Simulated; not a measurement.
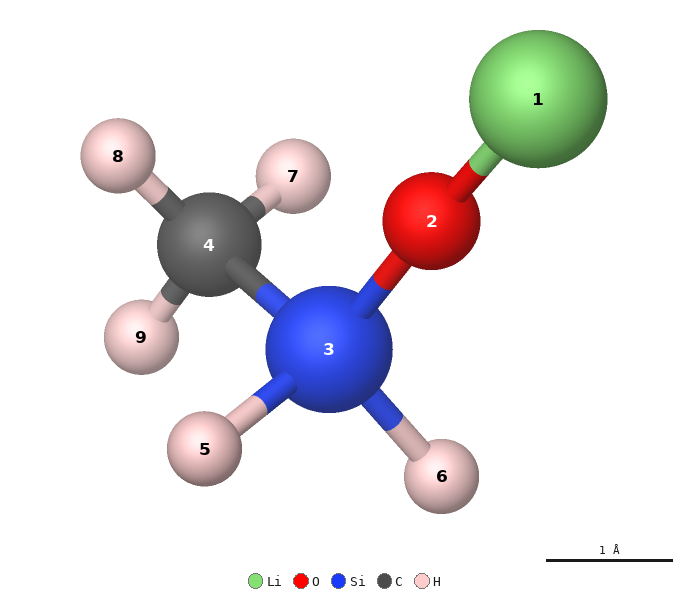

The view is orthographic, and the bar gives the scale. Computed geometry: PBE0-D4/def2-TZVP optimisation. No frequency run is at hand to confirm it as a minimum.

Give an XYZ file in the frame of the picture: x to the right, y up, z towards the viewer, origin at the mean of the atomic positions.

```xyz
9
CH5LiOSi
Li   1.90   1.44   2.27
O    1.04   0.46   1.30
Si   0.23  -0.56   0.38
C   -0.73   0.27  -1.00
H   -0.77  -1.36   1.18
H    1.12  -1.58  -0.27
H   -0.06   0.82  -1.67
H   -1.46   0.98  -0.60
H   -1.27  -0.47  -1.60
```

The PBE0-D4/def2-TZVP run behind this (9 atoms in its input) took 22 s on 2 threads of Arm Neoverse V2. The host was shared, and the program was a development build.
